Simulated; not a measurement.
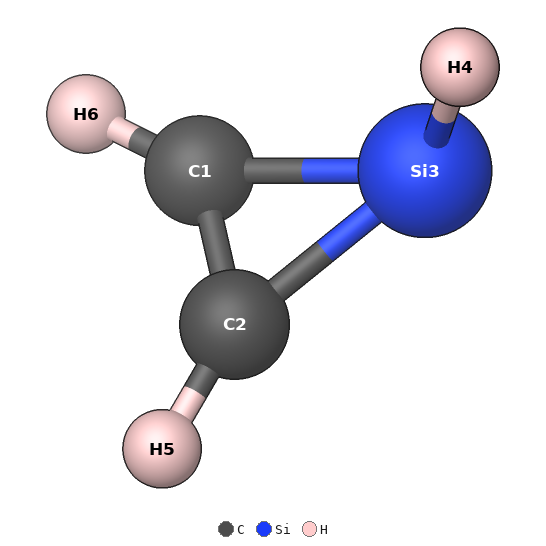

Numbered structure. The species is neutral and a spin doublet. The geometry was computed by an optimisation with PBE-D4/def2-SVP. No frequency run is at hand to confirm it as a minimum.

What are the angles C2–C1–Si3, C2–C1–H6, Si3–C1–H6, C1–Si3–C2, C1–Si3–H4?

| angle | degrees |
| --- | --- |
| C2–C1–Si3 | 68.5 |
| C2–C1–H6 | 136.1 |
| Si3–C1–H6 | 155.4 |
| C1–Si3–C2 | 43.0 |
| C1–Si3–H4 | 119.3 |

Timing: the calculation behind this (6 atoms in its input) took 14 s of wall time on 2 threads of Arm Neoverse V1. The host was shared, and the program was a development build.
